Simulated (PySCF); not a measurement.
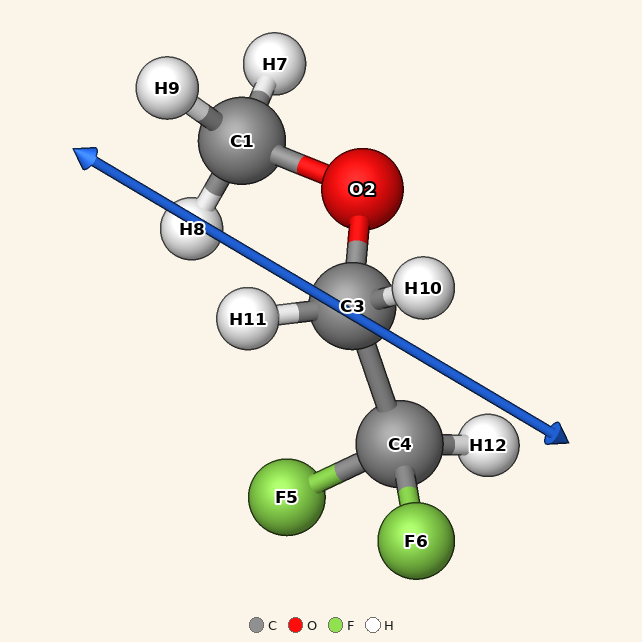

The double arrow shows the direction of the transition dipole to excited singlet state 3 (its length means nothing). Geometry: a frame of a GFN2-xTB molecular-dynamics simulation, not a minimum. Properties computed with TDDFT PBE0/def2-SVPD, vertical, gas phase, core orbitals frozen in the response (PySCF 2.14.0).

> Give its energy, strength and character.

8.14 eV (152 nm), oscillator strength 0.037, of mixed character, with the largest part HOMO → LUMO+3 (weight 0.47); transition dipole 1.10 D.

Cost: the TDDFT PBE0/def2-SVPD run behind this (12 atoms in its input) took 32 s (wall time) on one thread of Arm Neoverse N1, with a peak memory of 0.73 GiB. The host was shared with other jobs.
